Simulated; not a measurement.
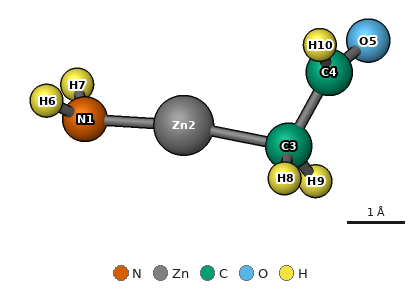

Fig. 1: The structure as given in the input (ball-and-stick view, seen at a tilt; atoms are numbered from 1 in the order of the input). Sticks mark near contacts. Bond lengths as drawn: C–C 1.49 Å, C–H 1.11 to 1.14 Å, C–O 1.22 Å, C–Zn 1.96 Å, H–N 1.03 Å and N–Zn 1.83 Å.

## C2H5NOZn: geometry relaxation

System: C2H5NOZn.
Method: RKS B3LYP-D4/def2-SVP.

Figures and captions count atoms from 1; the log counts them from 0 in places.

Log:
```
The last accepted step is kept in [file] (removed where the run ends without a failure and the disk answers)
Engine: dft, x86_64-unknown-linux-gnu
Functional definition: B3LYP
  parameter a0 = 0.2
  parameter ax = 0.72
  parameter ac = 0.81
  exchange = (1 - a0 - ax)*slater_x + ax*b88_x + a0*exact_x
  correlation = (1 - ac)*vwn_rpa_c + ac*lyp_c
1216 factors; integrals over basis functions are off by at most 4.1e-4 eV
mean field evaluation 1: about -54087.3784 eV, gradient 8.6e1 eV
mean field evaluation 2: about -54045.9858 eV, gradient 1.5e2 eV
mean field evaluation 4: about -54101.6917 eV, gradient 1.5e1 eV
mean field evaluation 8: about -54102.2061 eV, gradient 4.2e-1 eV
mean field evaluation 16: about -54102.2065 eV, gradient 2.0e-5 eV
mean field -54102.20654541 eV, -1988.2194187512 hartree, gradient 2.0e-5 eV, S^2 0.000000; 0 other end points of the search recorded, 0 dependent functions left out
the calculation of the forces begins
reference -54102.20679896 eV, -1988.2194280687 hartree; 31, 31 occupied and 81, 81 virtual orbitals, 1216 factors
relax step   1: F+E_penalty+E_count = -54102.47628329 eV  Δ(F+E_penalty+E_count) = +0.000e0 eV  max|allowed force component| = 6.194e-1 eV/Å  Δτ_max = 0.0000 Å  (28 SCF iters, accepted)
these checks for a lower state are left out or cut short: starts, cluster_reference, orbital_swaps, neighbouring_geometries, increment
1216 factors; integrals over basis functions are off by at most 4.0e-4 eV
mean field -54102.21820895 eV, -1988.2198473784 hartree, gradient 1.5e-5 eV, S^2 0.000000; 0 other end points of the search recorded, 0 dependent functions left out
[... from here on the field's lines of each further geometry are left out, up to the last ...]
relax step   2: F+E_penalty+E_count = -54102.48778954 eV  Δ(F+E_penalty+E_count) = -1.151e-2 eV  max|allowed force component| = 1.613e-1 eV/Å  Δτ_max = 0.0146 Å  (34 SCF iters, accepted)
relax step   3: F+E_penalty+E_count = -54102.48711625 eV  Δ(F+E_penalty+E_count) = +6.733e-4 eV  max|allowed force component| = 3.331e-1 eV/Å  Δτ_max = 0.0388 Å  (32 SCF iters, rejected (line search))
relax step   4: F+E_penalty+E_count = -54102.49037779 eV  Δ(F+E_penalty+E_count) = -2.588e-3 eV  max|allowed force component| = 6.155e-2 eV/Å  Δτ_max = 0.0189 Å  (34 SCF iters, accepted)
relax step   5: F+E_penalty+E_count = -54102.49075377 eV  Δ(F+E_penalty+E_count) = -3.760e-4 eV  max|allowed force component| = 6.412e-2 eV/Å  Δτ_max = 0.0054 Å  (27 SCF iters, accepted)
relax step   6: F+E_penalty+E_count = -54102.49133720 eV  Δ(F+E_penalty+E_count) = -5.834e-4 eV  max|allowed force component| = 3.423e-2 eV/Å  Δτ_max = 0.0121 Å  (34 SCF iters, accepted)
relax step   7: F+E_penalty+E_count = -54102.49145746 eV  Δ(F+E_penalty+E_count) = -1.203e-4 eV  max|allowed force component| = 1.522e-2 eV/Å  Δτ_max = 0.0056 Å  (27 SCF iters, accepted)
relax step   8: F+E_penalty+E_count = -54102.49147179 eV  Δ(F+E_penalty+E_count) = -1.434e-5 eV  max|allowed force component| = 4.532e-3 eV/Å  Δτ_max = 0.0024 Å  (23 SCF iters, accepted)
relax step   9: F+E_penalty+E_count = -54102.49147391 eV  Δ(F+E_penalty+E_count) = -2.122e-6 eV  max|allowed force component| = 1.011e-3 eV/Å  Δτ_max = 0.0020 Å  (22 SCF iters, accepted)
relax step  10: F+E_penalty+E_count = -54102.49147544 eV  Δ(F+E_penalty+E_count) = -1.530e-6 eV  max|allowed force component| = 3.152e-3 eV/Å  Δτ_max = 0.0032 Å  (25 SCF iters, accepted)
relax step  11: F+E_penalty+E_count = -54102.49147775 eV  Δ(F+E_penalty+E_count) = -2.305e-6 eV  max|allowed force component| = 1.107e-2 eV/Å  Δτ_max = 0.0129 Å  (26 SCF iters, accepted)
relax step  12: F+E_penalty+E_count = -54102.49148037 eV  Δ(F+E_penalty+E_count) = -2.622e-6 eV  max|allowed force component| = 4.026e-3 eV/Å  Δτ_max = 0.0016 Å  (21 SCF iters, accepted)
the calculation of the forces begins
reference -54102.22227845 eV, -1988.2199969297 hartree; 31, 31 occupied and 81, 81 virtual orbitals, 1216 factors
relax step  13: F+E_penalty+E_count = -54102.49148125 eV  Δ(F+E_penalty+E_count) = -8.757e-7 eV  max|allowed force component| = 1.509e-3 eV/Å  Δτ_max = 0.0034 Å  (25 SCF iters, accepted)
1216 factors; integrals over basis functions are off by at most 3.9e-4 eV
mean field evaluation 96: about -54102.1456 eV, gradient 1.3e0 eV
```

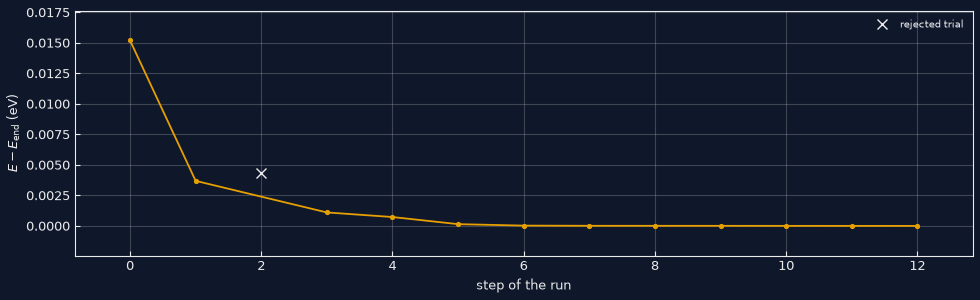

Fig. 2: Progress of the relaxation, step by step (the first geometry is step 0 here and step 1 in the log).

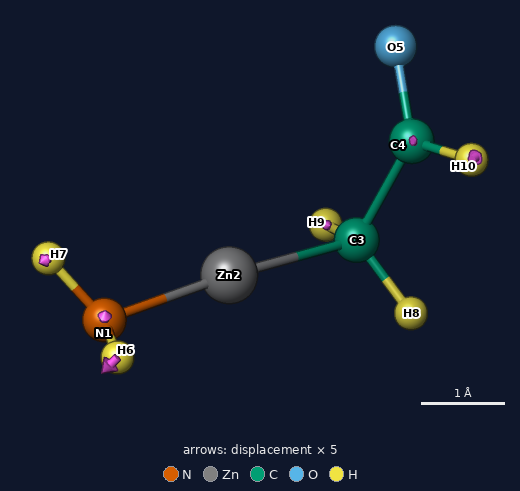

Fig. 3: The starting structure with the displacements as pink arrows, magnified 5 times (ball-and-stick view, seen at a tilt). The two geometries are laid on each other by the best rigid fit. The atom that moves furthest after the best rigid fit is H6 (0.060 Å). By element the largest moves are H 0.060 Å, N 0.033 Å, C 0.019 Å, O 0.013 Å, Zn 0.008 Å. Distances before and after: C4–H10 1.139 → 1.127 Å, C4–O5 1.220 → 1.211 Å, N1–H6 1.029 → 1.020 Å, C3–H8 1.111 → 1.103 Å. Among the angles that change: Zn2–N1–H6 114.8° → 117.5°, Zn2–N1–H7 114.5° → 117.2°. The energy falls by 0.015 eV in 12 geometry steps. The largest force component goes from 0.62 to 0.0015 eV/Å. The line search rejected the trial step at point 2 (counted from 0) and went back. (Atoms are counted from 1 in the order of the input.)

```
mean field -54102.22202375 eV, -1988.2199875696 hartree, gradient 1.6e-5 eV, S^2 0.000000; 1 other end points of the search recorded, 0 dependent functions left out
the calculation of the forces begins
reference -54102.22227845 eV, -1988.2199969297 hartree; 31, 31 occupied and 81, 81 virtual orbitals, 1216 factors
Total energy: -54102.49173595 eV, -1988.2298993100 hartree
Atom 0 at    -2.470940     0.953691     0.292268 Å, force     0.000063     0.000888     0.000830 eV/Å
Atom 1 at    -0.864076     0.168158    -0.079181 Å, force    -0.000297    -0.000002     0.000154 eV/Å
Atom 2 at     0.779946    -0.737255    -0.673671 Å, force    -0.000157    -0.000128    -0.000478 eV/Å
Atom 3 at     1.909998    -0.343554     0.202404 Å, force    -0.000548     0.000127     0.000788 eV/Å
Atom 4 at     2.680155     0.568085    -0.000712 Å, force     0.000446     0.000198    -0.000243 eV/Å
Atom 5 at    -3.013221     0.573314     1.067354 Å, force     0.000643     0.000590    -0.000934 eV/Å
Atom 6 at    -2.481640     1.968820     0.388119 Å, force    -0.000304    -0.001509     0.000068 eV/Å
Atom 7 at     0.582326    -1.820750    -0.621417 Å, force    -0.000061    -0.000061    -0.000037 eV/Å
Atom 8 at     0.960041    -0.422442    -1.714487 Å, force     0.000126    -0.000099     0.000091 eV/Å
Atom 9 at     2.000611    -0.959367     1.142324 Å, force     0.000089    -0.000004    -0.000240 eV/Å
Dipole moment:    -0.502936    -0.272839     0.174573 e Å
```

Trajectory as extended XYZ (Å, eV, eV/Å), 13 frames, from step=1 to step=13:
```
10
Properties=species:S:1:pos:R:3:forces:R:3 step=1 energy=-54102.47628
N    -2.4836    0.9368    0.2675   -0.0954   0.2147   0.3579
Zn   -0.8611    0.1624   -0.0836   -0.0924   0.0326  -0.0357
C     0.7758   -0.7358   -0.6833    0.1653  -0.1202  -0.1309
C     1.8947   -0.3349    0.2081    0.4436   0.3085   0.0037
O     2.6783    0.5786    0.0075   -0.5494  -0.6194   0.1579
H    -2.9637    0.5739    1.1020    0.1112   0.1226  -0.2688
H    -2.4524    1.9591    0.3809   -0.0460  -0.3082  -0.0439
H     0.5716   -1.8262   -0.6294    0.0817   0.2507  -0.0211
H     0.9592   -0.4142   -1.7299   -0.0303  -0.0935   0.2465
H     1.9644   -0.9510    1.1632    0.0117   0.2121  -0.2656
10
Properties=species:S:1:pos:R:3:forces:R:3 step=2 energy=-54102.48779
N    -2.4855    0.9411    0.2748    0.0173   0.0705   0.1435
Zn   -0.8646    0.1647   -0.0855   -0.0552   0.0155  -0.0139
C     0.7788   -0.7362   -0.6806    0.0720  -0.0945  -0.0749
C     1.9037   -0.3449    0.2027   -0.0448   0.1613   0.1339
O     2.6720    0.5723    0.0097   -0.0329  -0.1352  -0.0067
H    -2.9713    0.5806    1.1002    0.0228   0.0291  -0.0946
H    -2.4645    1.9591    0.3791   -0.0235  -0.0959  -0.0299
H     0.5812   -1.8221   -0.6321    0.0076   0.0651  -0.0108
H     0.9621   -0.4170   -1.7216   -0.0094  -0.0241   0.0587
H     1.9713   -0.9488    1.1562    0.0461   0.0083  -0.1053
10
Properties=species:S:1:pos:R:3:forces:R:3 step=3 energy=-54102.48712 accepted=F
N    -2.4908    0.9469    0.2787    0.0993  -0.0364  -0.0103
Zn   -0.8711    0.1704   -0.0885   -0.0502   0.0009  -0.0120
C     0.7789   -0.7327   -0.6745   -0.0996   0.0569   0.0598
C     1.8992   -0.3365    0.2101    0.0799  -0.3331  -0.0973
O     2.6808    0.5604    0.0036    0.1080   0.2747  -0.0016
H    -2.9869    0.5821    1.0912   -0.0408  -0.0325   0.0286
H    -2.4803    1.9613    0.3801   -0.0117   0.0581  -0.0171
H     0.5854   -1.8151   -0.6228   -0.0209  -0.0545   0.0179
H     0.9670   -0.4216   -1.7130    0.0118   0.0379  -0.0478
H     2.0008   -0.9665    1.1381   -0.0758   0.0280   0.0797
10
Properties=species:S:1:pos:R:3:forces:R:3 step=4 energy=-54102.49038
N    -2.4865    0.9445    0.2797    0.0615   0.0027   0.0434
Zn   -0.8679    0.1668   -0.0871   -0.0441   0.0110  -0.0065
C     0.7795   -0.7351   -0.6777   -0.0072  -0.0122  -0.0058
C     1.9034   -0.3425    0.2055   -0.0128  -0.0367   0.0262
O     2.6766    0.5668    0.0073    0.0361   0.0466  -0.0115
H    -2.9809    0.5821    1.0961   -0.0119  -0.0033  -0.0203
H    -2.4748    1.9608    0.3774   -0.0147  -0.0078  -0.0180
H     0.5833   -1.8189   -0.6286   -0.0060  -0.0043   0.0024
H     0.9646   -0.4187   -1.7169    0.0014   0.0061  -0.0048
H     1.9859   -0.9569    1.1474   -0.0023  -0.0020  -0.0052
10
Properties=species:S:1:pos:R:3:forces:R:3 step=5 energy=-54102.49075
N    -2.4851    0.9457    0.2829    0.0641  -0.0118   0.0195
Zn   -0.8682    0.1670   -0.0865   -0.0374   0.0121  -0.0013
C     0.7800   -0.7352   -0.6768   -0.0172   0.0051   0.0042
C     1.9049   -0.3429    0.2055   -0.0054  -0.0430   0.0056
O     2.6784    0.5660    0.0067    0.0297   0.0494  -0.0090
H    -2.9857    0.5824    1.0945   -0.0135  -0.0041  -0.0081
H    -2.4794    1.9620    0.3751   -0.0117   0.0027  -0.0116
H     0.5833   -1.8186   -0.6281   -0.0052  -0.0128   0.0033
H     0.9647   -0.4183   -1.7157    0.0024   0.0073  -0.0128
H     1.9902   -0.9594    1.1452   -0.0056  -0.0049   0.0103
10
Properties=species:S:1:pos:R:3:forces:R:3 step=6 energy=-54102.49134
N    -2.4788    0.9480    0.2913    0.0342  -0.0142  -0.0021
Zn   -0.8671    0.1678   -0.0832   -0.0108   0.0071   0.0051
C     0.7808   -0.7354   -0.6751   -0.0187   0.0201   0.0116
C     1.9088   -0.3448    0.2050    0.0059  -0.0109  -0.0206
O     2.6814    0.5655    0.0054   -0.0002   0.0129   0.0009
H    -2.9969    0.5822    1.0899   -0.0031   0.0037  -0.0038
H    -2.4894    1.9649    0.3691   -0.0048  -0.0023  -0.0001
H     0.5828   -1.8186   -0.6273   -0.0010  -0.0126   0.0014
H     0.9637   -0.4168   -1.7139    0.0022   0.0024  -0.0113
H     1.9978   -0.9640    1.1420   -0.0037  -0.0062   0.0189
10
Properties=species:S:1:pos:R:3:forces:R:3 step=7 energy=-54102.49146
N    -2.4742    0.9485    0.2945   -0.0018  -0.0001   0.0010
Zn   -0.8654    0.1685   -0.0806    0.0137  -0.0056  -0.0012
C     0.7805   -0.7354   -0.6748   -0.0083   0.0103   0.0071
C     1.9097   -0.3455    0.2043    0.0033   0.0036  -0.0152
O     2.6812    0.5659    0.0049   -0.0045  -0.0015   0.0028
H    -3.0008    0.5815    1.0866   -0.0004   0.0024  -0.0019
H    -2.4918    1.9654    0.3675   -0.0014  -0.0010   0.0010
H     0.5822   -1.8188   -0.6271   -0.0002  -0.0047   0.0004
H     0.9625   -0.4166   -1.7139    0.0007   0.0002  -0.0037
H     1.9993   -0.9649    1.1415   -0.0011  -0.0036   0.0095
10
Properties=species:S:1:pos:R:3:forces:R:3 step=8 energy=-54102.49147
N    -2.4729    0.9488    0.2950    0.0007  -0.0007  -0.0004
Zn   -0.8642    0.1685   -0.0796    0.0000   0.0003   0.0008
C     0.7805   -0.7356   -0.6749   -0.0005   0.0014   0.0006
C     1.9098   -0.3455    0.2039    0.0005   0.0045  -0.0030
O     2.6808    0.5664    0.0046   -0.0029  -0.0039   0.0009
H    -3.0024    0.5810    1.0849    0.0009   0.0004  -0.0011
H    -2.4916    1.9657    0.3686    0.0007  -0.0010   0.0003
H     0.5822   -1.8192   -0.6269    0.0003   0.0004   0.0001
H     0.9621   -0.4171   -1.7144   -0.0003  -0.0005   0.0004
H     1.9989   -0.9644    1.1418    0.0005  -0.0009   0.0013
10
Properties=species:S:1:pos:R:3:forces:R:3 step=9 energy=-54102.49147
N    -2.4727    0.9490    0.2946   -0.0009   0.0008   0.0003
Zn   -0.8640    0.1685   -0.0794    0.0001  -0.0003  -0.0002
C     0.7803   -0.7356   -0.6749    0.0007  -0.0006   0.0000
C     1.9096   -0.3452    0.2038    0.0007   0.0006  -0.0006
O     2.6806    0.5666    0.0043   -0.0009  -0.0010   0.0003
H    -3.0029    0.5803    1.0835   -0.0001  -0.0002  -0.0003
H    -2.4904    1.9658    0.3702    0.0002  -0.0002   0.0001
H     0.5822   -1.8192   -0.6264    0.0001   0.0007   0.0000
H     0.9618   -0.4175   -1.7145   -0.0001  -0.0002   0.0008
H     1.9987   -0.9639    1.1419    0.0001   0.0004  -0.0003
10
Properties=species:S:1:pos:R:3:forces:R:3 step=10 energy=-54102.49148
N    -2.4725    0.9497    0.2941   -0.0003   0.0008   0.0001
Zn   -0.8641    0.1684   -0.0794    0.0001  -0.0002  -0.0002
C     0.7802   -0.7358   -0.6747    0.0011  -0.0013  -0.0007
C     1.9096   -0.3450    0.2035   -0.0025  -0.0002   0.0032
O     2.6804    0.5668    0.0036    0.0021   0.0014  -0.0012
H    -3.0043    0.5792    1.0811   -0.0007  -0.0003   0.0002
H    -2.4888    1.9662    0.3729   -0.0002   0.0004   0.0001
H     0.5822   -1.8194   -0.6256   -0.0003  -0.0003  -0.0001
H     0.9614   -0.4182   -1.7144    0.0001   0.0001  -0.0004
H     1.9989   -0.9632    1.1420    0.0006  -0.0002  -0.0010
10
Properties=species:S:1:pos:R:3:forces:R:3 step=11 energy=-54102.49148
N    -2.4712    0.9525    0.2927   -0.0019   0.0019   0.0027
Zn   -0.8639    0.1681   -0.0787   -0.0030   0.0012  -0.0002
C     0.7799   -0.7367   -0.6738    0.0007  -0.0020  -0.0018
C     1.9098   -0.3438    0.2026   -0.0006  -0.0111   0.0063
O     2.6802    0.5677    0.0005    0.0052   0.0086  -0.0023
H    -3.0111    0.5750    1.0710    0.0017   0.0015  -0.0023
H    -2.4835    1.9681    0.3836   -0.0005  -0.0026   0.0003
H     0.5823   -1.8202   -0.6224   -0.0004  -0.0010   0.0004
H     0.9601   -0.4212   -1.7143    0.0001   0.0012  -0.0014
H     2.0005   -0.9609    1.1419   -0.0011   0.0024  -0.0018
10
Properties=species:S:1:pos:R:3:forces:R:3 step=12 energy=-54102.49148
N    -2.4712    0.9529    0.2926   -0.0006   0.0015   0.0015
Zn   -0.8640    0.1682   -0.0790   -0.0010   0.0003   0.0001
C     0.7799   -0.7369   -0.6738    0.0001  -0.0010  -0.0010
C     1.9099   -0.3438    0.2026   -0.0016  -0.0040   0.0037
O     2.6802    0.5678    0.0001    0.0031   0.0040  -0.0014
H    -3.0116    0.5745    1.0700    0.0009   0.0009  -0.0013
H    -2.4829    1.9683    0.3850   -0.0005  -0.0020   0.0002
H     0.5823   -1.8204   -0.6222   -0.0004  -0.0007   0.0000
H     0.9601   -0.4215   -1.7144    0.0003   0.0004  -0.0007
H     2.0004   -0.9603    1.1421   -0.0002   0.0006  -0.0010
10
Properties=species:S:1:pos:R:3:forces:R:3 step=13 energy=-54102.49148
N    -2.4709    0.9537    0.2923    0.0001   0.0009   0.0008
Zn   -0.8641    0.1682   -0.0792   -0.0003   0.0000   0.0002
C     0.7799   -0.7373   -0.6737   -0.0002  -0.0001  -0.0005
C     1.9100   -0.3436    0.2024   -0.0005   0.0001   0.0008
O     2.6802    0.5681   -0.0007    0.0004   0.0002  -0.0002
H    -3.0132    0.5733    1.0674    0.0006   0.0006  -0.0009
H    -2.4816    1.9688    0.3881   -0.0003  -0.0015   0.0001
H     0.5823   -1.8208   -0.6214   -0.0001  -0.0001   0.0000
H     0.9600   -0.4224   -1.7145    0.0001  -0.0001   0.0001
H     2.0006   -0.9594    1.1423    0.0001   0.0000  -0.0002
```

This output came from the following input.

Input:
```yaml
crystal:
  periodic: [false, false, false]
  atoms:
    - { symbol: "N", position_ang: [-2.483647, 0.936836, 0.267473] }
    - { symbol: Zn, position_ang: [-0.861052, 0.162379, -0.083604] }
    - { symbol: C, position_ang: [0.77575, -0.735849, -0.683301] }
    - { symbol: C, position_ang: [1.894669, -0.334852, 0.208085] }
    - { symbol: O, position_ang: [2.678276, 0.578573, 0.007475] }
    - { symbol: H, position_ang: [-2.963685, 0.573913, 1.102012] }
    - { symbol: H, position_ang: [-2.452371, 1.959073, 0.380929] }
    - { symbol: H, position_ang: [0.571605, -1.826227, -0.629381] }
    - { symbol: H, position_ang: [0.959212, -0.414157, -1.729866] }
    - { symbol: H, position_ang: [1.964442, -0.950988, 1.163179] }
basis:
  gaussian: { orbitals: def2-SVP }
hamiltonian:
  xc: { name: B3LYP }
  dispersion: d4
output:
  forces: true
relax:
  f_tol: 0.003
  max_steps: 120
```

Launched with:
```bash
dft run input.yaml --threads 1 --pin off --max-ram 2560MiB --backend cpu --events-out ev --progress --plain --runs-dir out
```

Summary:

- outcome: converged
- total energy: −54102.4917 eV
- mean-field energy: −54102.2223 eV
- largest force (length of the vector) at the end: 0.002 eV/Å
- hardware: 1 thread of Intel Xeon @ 2.90GHz (Ice Lake), 64 GiB of memory available, shared host
- wall time: 1.8 min
- peak memory: 0.28 GiB
